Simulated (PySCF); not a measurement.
## Electronic structure of C4H6NPSi (SMILES [SiH3]c1cncpc1) in real space

The calculation's input:

```
{"job": {"kind": "nmr", "xc": "PBE0", "basis": "pcSseg-1"}, "charge": 0, "multiplicity": 1}
Si     2.175912    -0.192361    -0.148002
C      0.295206     0.006987    -0.078083
C     -0.443246    -0.700258     0.871544
N     -1.749347    -0.650028     1.045499
C     -2.521151     0.109455     0.308747
P     -2.058303     1.175549    -0.995413
C     -0.347644     0.869665    -0.950721
H      2.778600     0.841935     0.695665
H      2.517689    -1.527290     0.340773
H      2.601778    -0.019528    -1.537440
H      0.070211    -1.371341     1.550399
H     -3.577342     0.052288     0.557389
H      0.253248     1.405413    -1.678085
```

Run with:

```sh
OMP_NUM_THREADS=1 python probes_run.py task.json out
```

Geometry: GFN2-xTB.

Theory: PBE0/pcSseg-1, SCF density, gas phase, non-relativistic in PySCF 2.14.0.

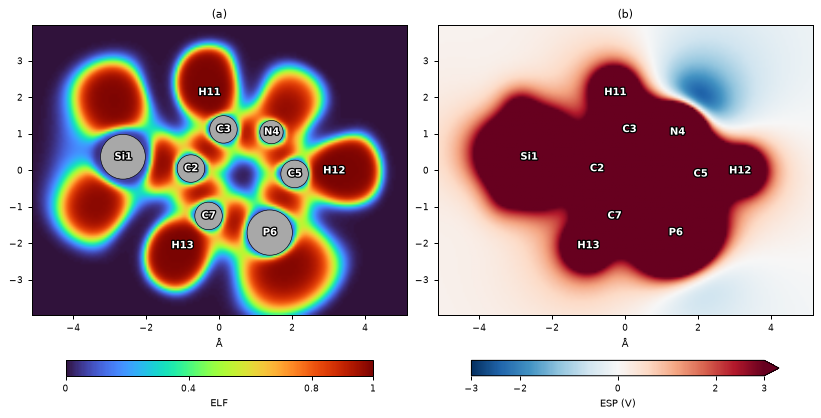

Figure 1. (a) ELF; (b) electrostatic potential on the plane of atoms C3, N4 and C5. Grey discs cover the atomic cores in the ELF map.

> Describe what can be read from this map.

- The plane passes through Si, C, N, P and H nuclei.
- C–N (1.31 Å): the ELF peaks at about 0.90 between the atoms (localised, covalent bonding).
- C–C (1.39 Å): the ELF peaks at about 0.95 between the atoms: localised, covalent bonding.
- C–P (1.74 Å): the ELF peaks at about 0.95 between the atoms, as expected for a covalent bond.
- C–Si (1.89 Å): the ELF peaks at about 0.95 between the atoms; localised, covalent bonding.
- C–H (1.08 Å): the ELF climbs to about 1 towards the hydrogen, as it does in any bond to H: an ordinary covalent bond to hydrogen.
- The ELF also peaks beside P6 and N4, away from the bonds: lone-pair regions.
- In this plane, outside the dense part of the molecule, the potential is most negative (−2.4 V) near N4.

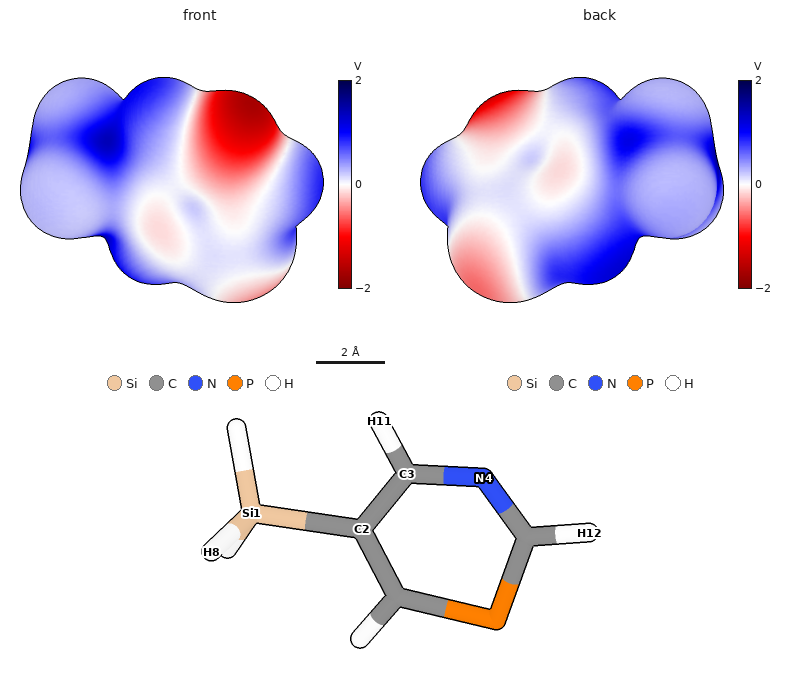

Figure 2. The molecular electrostatic potential painted on the density surface at 0.002 e/bohr³, seen from the front and from behind; red is negative and blue positive. The bare structure is drawn below in the same view.

> Which sites attract a positive test charge, and which a negative one?

A positive charge is drawn to the negative regions and a negative charge to the positive ones. The most negative region (about −1.6 V) lies over N4, the most positive (about +1.4 V) over Si1. N4 is a likely acceptor of a hydrogen bond.

> What dipole moment does the calculation give?

Its dipole moment is 1.61 D.

Cost: the PBE0/pcSseg-1 NMR shielding run behind this (13 atoms in its input) took 52 s of wall time on one thread of Intel Xeon Platinum 8175M, with a peak memory of 0.75 GiB. The host was shared, so the time is rough.
